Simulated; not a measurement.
Single-point calculation of BN

The run: single-point calculation of BN (slab, 8 atoms in the cell). Method and program: DFT, PBE, PAW with the program's default frozen-core files, scalar-relativistic, no spin polarisation.

It belongs to a series of runs on one base structure; here: vacuum of 9 Å, PAW files. Figures and captions count atoms from 1; the log counts them from 0 in places.

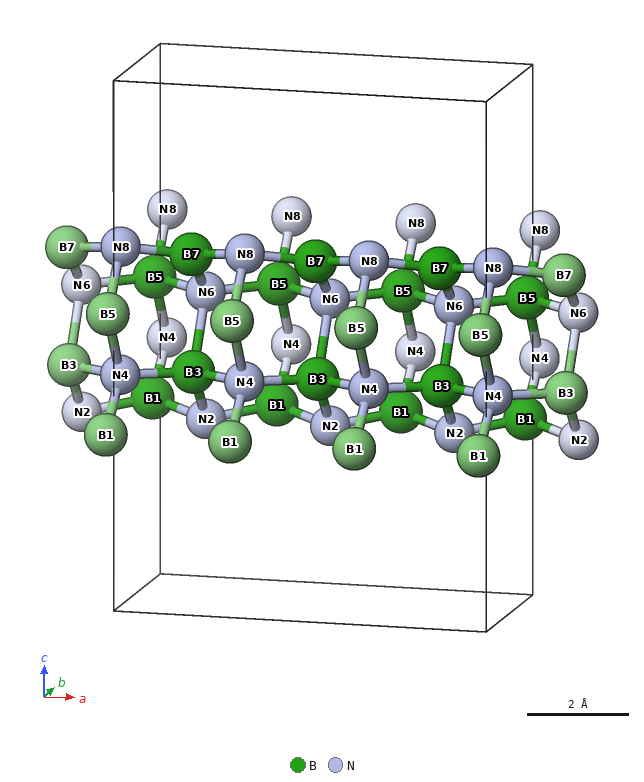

Figure 1. The structure as given in the input (ball-and-stick view of the 3 × 1 repeat of the cell, with the vacuum cut short, seen slightly off an axis; neighbours outside the cell are drawn fainter; atoms are numbered from 1 in the order of the input). Near neighbours in the crystal (not all of them lie inside the picture): B has 3 N at 1.46 to 1.49 Å; N has 3 B at 1.46 to 1.53 Å; B has 4 N at 1.53 to 1.73 Å; N has 4 B at 1.49 to 1.73 Å.

### The input
```yaml
crystal:
  lattice:
    - [2.5630581729, 0.0, 0.0]
    - [0.0, 3.6247116293, 0.0]
    - [0.0, 0.0, 12.822]
  atoms:
    - { symbol: B, position: [0.0, 0.8335332904, 0.3683759009] }
    - { symbol: "N", position: [0.5, 0.6500267814, 0.350959129] }
    - { symbol: B, position: [0.5, 0.3764761338, 0.4419057576] }
    - { symbol: "N", position: [0.0, 0.1399764569, 0.4459070975] }
    - { symbol: B, position: [0.0, 0.876467969, 0.5580961598] }
    - { symbol: "N", position: [0.5, 0.639970544, 0.5540915862] }
    - { symbol: B, position: [0.5, 0.3335278475, 0.6316242923] }
    - { symbol: "N", position: [0.0, 0.150020977, 0.649040871] }
kpoints:
  mp_grid: { grid: [12, 8, 1] }
scf:
  occupations: { method: fermi_dirac, width: 0.02 }
hamiltonian:
  xc: pbe
  pseudopotentials: { kind: paw }
output:
  forces: true
  stress: true
  eigenvalues: true
efield:
  axis: 3
  amplitude: 0
  dipole_correction: true
```

Launch command:
```bash
dft run input.yaml --threads 3 --pin off --max-ram 8192MiB --backend cpu --events-out ev --progress --plain --runs-dir out
```

### Log
```
Engine: dft, x86_64-unknown-linux-gnu
Pseudopotentials: kind: paw
Pseudopotential: B, paw, valence charge 3, recommended cutoff 420 eV (normal), B.paw
Pseudopotential: N, paw, valence charge 5, recommended cutoff 420 eV (normal), N.paw
Functional definition: PBE
  parameter kappa = 0.804
  parameter beta = 0.06672455060314922
  exchange = pbe_x(kappa = kappa, mu = beta*pi^2/3)
  correlation = pbe_c(beta = beta)
Crystal: 8 atoms, lattice volume = 119.121 Å³
Basis set: ecut = 420 eV, 2331 PW (Γ), exchange–correlation on 36×50×180 points (8 copies of the dense FFT grid, shifted against one another)
Bands: 24, of which v1, the nominal top of the filled ones, is band 16 counted from 1 (15 counted from 0)
Symmetry: 2 space group operations
k-points: 35 of 96 (time reversal used)
Non-local potential: B, projectors of the file, l = 0: 2, l = 1: 2, l = 2: 1
Non-local potential: N, projectors of the file, l = 0: 2, l = 1: 2, l = 2: 1
PAW form: soft (Blöchl's): semilocal exchange-correlation on the pseudo side does not see the compensation charge
PAW one-centre angular grid: B, 110 points (default); XC on 64 Gauss nodes
PAW one-centre angular grid: N, 110 points (default); XC on 64 Gauss nodes
Initial density: superposition of atomic densities (neutral atoms: chi_scale 0, normalization atom), corrected by the library's trained network
Initial wavefunctions: pseudopotential atomic-orbital guess
Functional: x = pbe(κ = 0.804, μ = 0.2195149727645171), c = pbe(β = 0.06672455060314922)
SCF iter   1: F=—  HF=-2166.034597 eV  |F-HF|=—  |Δ(HF+E_count)|=         —  Δρ=7.14e-3  dr2=7.39e-2  ethr=1.77e-3  p=0.000 e·Å  D=1.32e-5 V/Å  ΔV_dip=-0.00 eV  dr2_dipole=9.51e-9  V_vac-E_F(+/−)=4.85/4.85 eV  ⟨swp⟩=8.7  Hψ=5351  notcnv=0  defer=2
efield: sawtooth ramp at fractional position 0.9500 (placed from the atoms, in the widest stretch of the axis that holds none; the zero of the levels goes with the place), width 0.1000; the density the first Hamiltonian is built on has a dipole p = 0.000 e·Å; the dipole correction subtracts the counter field D = 1.32e-5 V/Å, which shifts the + side's vacuum level by -0.00 eV against the − side's; the planar-averaged density in the ramp window peaks in size at 1.5e-4 e/Å³
preconditioner: auto → Resta (q_TF=auto, 2.192 Å⁻¹)  ε∞=2.6  [insulator: Δε(μ)=2.717 eV  Ē_g=15.426 eV  σ=0.020 eV  W_gap=1.00  n_scr=18 (ndim 8)  ℏωp=19.2 eV  f_vac=0.489  D(μ)=0.00/eV (n_scr^D=0)  ε∞_Penn≈2.6  vacuum switching on, ρ_ref=1.7e-2 e/Å³]
SCF iter   2: F=—  HF=-2166.019523 eV  |F-HF|=—  |Δ(HF+E_count)|=   1.51e-2  Δρ=2.64e-3  dr2=5.42e-3  ethr=2.31e-4  p=-0.000 e·Å  D=-1.16e-5 V/Å  ΔV_dip=0.00 eV  dr2_dipole=2.30e-8  V_vac-E_F(+/−)=5.03/5.02 eV  ⟨swp⟩=3.3  Hψ=1776  notcnv=0  defer=122
SCF iter   3: F=—  HF=-2166.019767 eV  |F-HF|=—  |Δ(HF+E_count)|=   2.45e-4  Δρ=1.17e-3  dr2=1.21e-3  ethr=1.69e-5  p=0.000 e·Å  D=4.96e-5 V/Å  ΔV_dip=-0.00 eV  dr2_dipole=1.90e-9  V_vac-E_F(+/−)=5.09/5.09 eV  ⟨swp⟩=3.2  Hψ=1599  notcnv=0  defer=122
SCF iter   4: F=—  HF=-2166.020180 eV  |F-HF|=—  |Δ(HF+E_count)|=   4.13e-4  Δρ=2.53e-4  dr2=6.94e-5  ethr=3.79e-6  p=0.000 e·Å  D=2.31e-5 V/Å  ΔV_dip=-0.00 eV  dr2_dipole=3.71e-10  V_vac-E_F(+/−)=5.15/5.15 eV  ⟨swp⟩=3.6  Hψ=1562  notcnv=0  defer=122
SCF iter   5: F=—  HF=-2166.020225 eV  |F-HF|=—  |Δ(HF+E_count)|=   4.51e-5  Δρ=7.75e-5  dr2=5.99e-6  ethr=2.17e-7  p=0.000 e·Å  D=2.95e-5 V/Å  ΔV_dip=-0.00 eV  dr2_dipole=3.85e-11  V_vac-E_F(+/−)=5.16/5.17 eV  ⟨swp⟩=2.1  Hψ=1385  notcnv=0  defer=122
SCF iter   6: F=—  HF=-2166.020227 eV  |F-HF|=—  |Δ(HF+E_count)|=   1.84e-6  Δρ=2.53e-5  dr2=6.70e-7  ethr=1.87e-8  p=0.000 e·Å  D=3.45e-5 V/Å  ΔV_dip=-0.00 eV  dr2_dipole=3.25e-10  V_vac-E_F(+/−)=5.17/5.17 eV  ⟨swp⟩=2.1  Hψ=1223  notcnv=0  defer=122
SCF iter   7: F=-2166.020227 eV  HF=-2166.020227 eV  |F-HF|=2.55e-8  |Δ(HF+E_count)|=   4.57e-8  Δρ=5.98e-6  dr2=2.98e-8  ethr=3.13e-10  p=0.000 e·Å  D=2.66e-5 V/Å  ΔV_dip=-0.00 eV  dr2_dipole=1.28e-10  V_vac-E_F(+/−)=5.17/5.17 eV  ⟨swp⟩=15.2  Hψ=5575  notcnv=0
WARN: efield: at this solve's end the planar-averaged density reaches 1.25e-4 e/Å³ inside the ramp window [0.8720, 0.1280] (bound 1e-5 e/Å³); the window's nearer edge stands 2.86 Å from this solve's nearest atom along the axis. Its work functions, free energy, forces, stress, dipole, levels and responses can be off, and this figure does not tell by how much. The cell may have no vacuum along `efield.axis`. A short vacuum, a low `basis.ecutwfc` or `basis.ecutrho_ratio` and negative occupations (`scf.occupations.method`) can put density there. See the manual's quickstart, § The vacuum guard
SCF 1 converged in 7 iterations: F = -2166.020227 eV  dr2 = 2.98e-8
  greatest PAW one-centre occupation: 0.794 electrons in one spin orbital (limit 2), on the N atom at site 1 (counted from 0), in its partial waves of l = 0
SCF converged after 7 iterations
Free energy (F): -2166.020227 eV
Harris-Foulkes:  -2166.020227 eV  (|F-HF|=2.55e-8)
Internal energy: -2166.020227 eV  (E = F + TS)
E sigma→0 (E₀):  -2166.020227 eV
Fermi energy:    1.876874 eV
Dipole field:    D = 0.000046 V/Å  (p = 0.000031 e·Å, saw-weighted, corrected)
Work function:   Φ+ = 5.1693 eV (in doubt: plateau slope 1.8e-2 eV/Å)   Φ− = 5.1706 eV (in doubt: plateau slope 1.2e-2 eV/Å)
Levels:          The Fermi level and band energies are counted from a zero that moves with the ramp; work functions are not
Vacuum region:   at the solve's end the planar-averaged density reaches 1.25e-4 e/Å³ inside the ramp window [0.8720, 0.1280] (bound 1e-5 e/Å³)
--- Per-component energies (eV) ---
  E_band       = -225.988544
  E_kinetic    = 732.749032
  E_local      = -8734.957406  (includes V_loc(G=0)·N_el)
  E_nonlocal   = 229.010630
  E_hartree    = 4048.363920
  E_xc         = -370.179690
  E_vxc        = -459.777066  (∫ρ·V_xc dr)
  E_paw        = -825.753632  (= ΣΔE_a)
  E_vpaw       = -89.750766  (= ΣTr[D̂ρ^β])
  E_aug_tail   = 0.000407  (compensation charges beyond the density's cutoff)
  E_efield     = 0.000000  (sawtooth field / dipole correction)
  E_vefield    = 0.000000  (∫n·V_field dr)
  E_ewald      = 2754.746512
  E_smearing   = -0.000000  (= −TS)
  E_closure    = 0.000000  (closes the sum)
  Σ components = -2166.020227   (vs F -2166.020227, Δ=0.00e0)
--- Forces (eV/Å), atoms counted from 1 ---
  atom   1  B      0.00000000     0.00471446    -0.00194153
  atom   2  N      0.00000000    -0.00216456     0.00007837
  atom   3  B      0.00000000    -0.00330291    -0.00176171
  atom   4  N      0.00000000     0.00051180     0.00219663
  atom   5  B      0.00000000    -0.00291461     0.00102806
  atom   6  N      0.00000000     0.00057184    -0.00149200
  atom   7  B      0.00000000     0.00468103     0.00172403
  atom   8  N      0.00000000    -0.00210192     0.00014367
  max |Σ_I F_I| component: 2.45e-5 eV/Å
--- Stress (GPa, compression-positive) ---
       -2.921418      -0.000000      -0.000000
       -0.000000       5.400416       0.000546
       -0.000000       0.000545       0.004324
  P = ⅓ Tr σ = 0.8278 GPa (8.278 kbar)
--- Band table (eV; the first three rows and the last of 35) ---
  k-point 0: bands = ["-19.1867", "-17.1785", "-14.4364", "-14.1320", "-8.1071", "-7.1739", "-5.5635", "-5.5292", "-4.6427", "-3.6848", "-3.3867", "-2.7869", "-1.4579", "-0.8479", "-0.6175", "0.5799", "5.4567", "5.4889", "6.6795", "6.9091", "8.2994", "8.4603", "9.9518", "10.0026"]
  k-point 1: bands = ["-19.0655", "-17.0815", "-14.5127", "-14.4934", "-7.8810", "-7.7619", "-5.6290", "-4.7102", "-4.5327", "-3.6116", "-3.4243", "-2.9785", "-1.5428", "-0.8323", "-0.3766", "0.3865", "5.5117", "5.5394", "6.6736", "7.0158", "8.4184", "8.5679", "9.8806", "10.0759"]
  k-point 2: bands = ["-18.7057", "-16.8045", "-15.3387", "-14.7643", "-8.4005", "-7.5915", "-5.7705", "-4.2110", "-3.8774", "-3.4045", "-3.1347", "-2.8342", "-1.7814", "-1.3900", "0.0208", "0.2502", "5.4840", "5.5778", "6.9384", "7.3925", "8.8180", "8.8239", "9.6879", "10.2570"]
  k-point 34: bands = ["-15.2707", "-15.2705", "-14.1262", "-14.1260", "-9.8578", "-9.8578", "-7.9263", "-7.9263", "-4.8074", "-4.8072", "-4.2663", "-4.2661", "-2.7164", "-2.7161", "0.1491", "0.1494", "4.7419", "4.7423", "9.2966", "9.2971", "11.4742", "11.4745", "11.9856", "11.9858"]
```

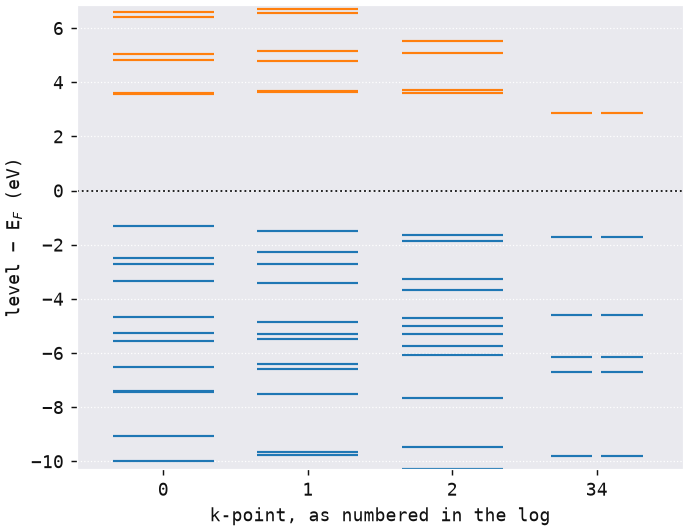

Figure 2. Kohn–Sham levels near the Fermi level (dotted) at the few k-points that the log prints; levels within 0.02 eV of each other stand side by side. Among these points the highest filled and lowest empty levels are 4.16 eV apart; the gap on the full mesh, 2.61 eV, has an edge at a point that isn't printed.

### Results in brief

| quantity | value |
| --- | --- |
| outcome | converged |
| electrons treated | 32 |
| free energy | −2166.0202 eV |
| Fermi energy | 1.877 eV |
| gap on the k-point mesh | 2.61 eV |
| largest force (length of the vector) | 0.005 eV/Å |
| hardware | 3 threads of Intel Xeon (Granite Rapids), 64 GiB of memory available, shared host |
| wall time | 2.2 s (CPU time 6.1 s) |
| peak memory | 0.41 GiB |

### Remarks

The program warns: the density in the vacuum is higher than it should be, so vacuum levels may be off.
